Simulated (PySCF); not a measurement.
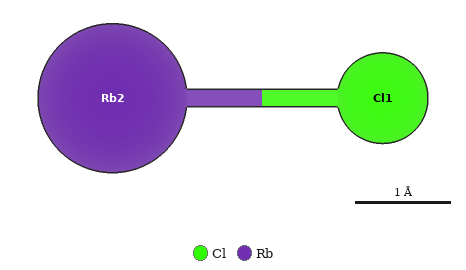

**Figure 1.** The input geometry (ball-and-stick view, seen on its broad side; atoms are numbered from 1 in the order of the input). Sticks mark near contacts. Bond lengths as drawn: Cl–Rb 2.84 Å.

## Single-point calculation, with input and output: RbCl (charge +1)

- system: RbCl, charge +1, multiplicity 2
- method: NEVPT2/STO-3G, ROHF (PySCF 2.14.0)

The run did not end well. The geometry is that of the parent species in another charge or spin state. The geometry comes from this level: PBE0-D4/def2-TZVP.

### Input (input.py)
```python
import numpy
from pyscf import gto, scf, mp, mcscf, mrpt

mol = gto.M(
    atom='''
Cl     0.000000     0.000000    -0.121850
Rb     0.000000     0.000000     5.252116
''',
    unit='bohr',
    charge=1,
    verbose=3,
    basis='sto-3g',
    max_memory=1860,
    spin=1,
)

mf = mol.ROHF()
mf.conv_tol = 1e-10
mf.kernel()
if not mf.converged:
    mf = mf.newton().run(mf.mo_coeff, mf.mo_occ)

pt = mp.MP2(scf.addons.convert_to_uhf(mf)).run()
noons, natorbs = mcscf.addons.make_natural_orbitals(pt)
print('natural occupations', numpy.round(noons[:40], 4))
cas = mcscf.CASSCF(mf, 8, 15)
cas.fix_spin_(ss=0.75)
cas.natorb = True
cas.kernel(natorbs)
e_pt2 = mrpt.NEVPT(cas).kernel()
e_tot = cas.e_tot + e_pt2
print('E = %.10f Eh' % e_tot)
```

Machine: 1 thread of Arm Neoverse V1, 24 GiB of memory available, shared host.

Launch command:
```bash
OMP_NUM_THREADS=1 python input.py
```

### What the program printed
```
converged SCF energy = -3362.17918378419
E(UMP2) = -3362.19632144949  E_corr = -0.0171376653033523
E(SCS-UMP2) = -3362.19633242553  E_corr = -0.0171486413464361
natural occupations [2.0000e+00 2.0000e+00 2.0000e+00 2.0000e+00 2.0000e+00 2.0000e+00
 2.0000e+00 2.0000e+00 2.0000e+00 2.0000e+00 2.0000e+00 2.0000e+00
 2.0000e+00 2.0000e+00 2.0000e+00 2.0000e+00 2.0000e+00 2.0000e+00
 2.0000e+00 1.9999e+00 1.9999e+00 1.9998e+00 1.9984e+00 1.9968e+00
 1.9967e+00 1.9967e+00 1.0002e+00 3.3000e-03 3.3000e-03 3.2000e-03
 1.8000e-03]

WARN: Active orbitals [0 1 2 3 4 5 6] (occs = [2. 2. 2. 2. 2. 2. 2.]) are canonicalized with core orbitals

CASSCF energy = -3362.18857175104
CASCI E = -3362.18857175104  E(CI) = -97.2925354622757  S^2 = 0.7500000

WARN: Active orbitals [0 1 2 3 4 5 6] (occs = [2. 2. 2. 2. 2. 2. 2.]) are canonicalized with core orbitals

Sr    (-1)',   E = -0.00024957171831
Si    (+1)',   E = -0.00000001818793
Sijrs (0)  ,   E = -0.00057120703700
Sijr  (+1) ,   E = -0.00001419817536
Srsi  (-1) ,   E = -0.00029125459390
Srs   (-2) ,   E = -0.01333162418953
Sij   (+2) ,   E = -0.00000000000000
Sir   (0)' ,   E = -0.00000838422081
Nevpt2 Energy = -0.014466258122845
E = -3362.2030380092 Eh
```

### Outcome

- outcome: not converged
- total energy: −3362.203038 hartree
- SCF energy: −3362.179184 hartree
- correlation energy: −0.023854 hartree
- basis functions: 31
- ⟨S²⟩: 0.750
- wall time: 3.9 s
- peak memory: 0.13 GiB

### Diagnosis

The run did not converge. Its last values are not results. The record of the run, not the program, notes: dipole of an ion depends on the origin; no relativistic term for heavy atoms.
